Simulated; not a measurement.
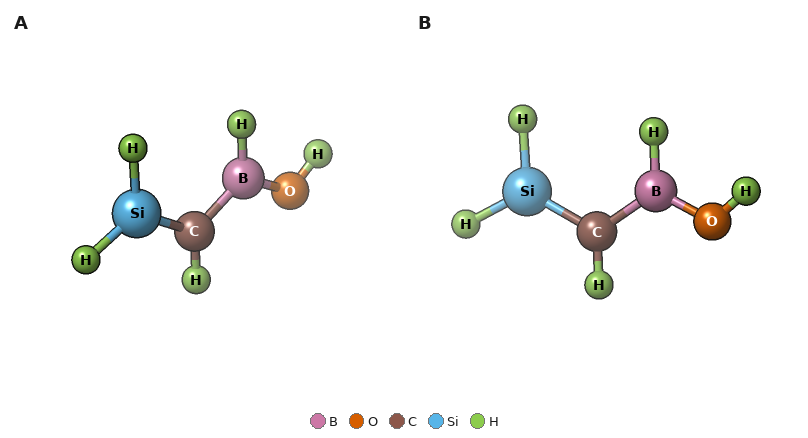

Depth is shown by fading: the farther an atom, the more it takes the colour of the background. The computed structure is the end point of a PBE0-D4/def2-TZVP optimisation. No frequency run is at hand to confirm it as a minimum.

### Can A be turned into B by a rotation alone?

Yes. They are the same structure, CH5BOSi, seen from two directions. With point group Cs it is achiral, so its mirror image would be the same too.

Time and hardware: the PBE0-D4/def2-TZVP run behind this (9 atoms in its input) took 29 s (wall time) on 2 threads of Arm Neoverse V1. The host was shared with other jobs. The program was a development build.
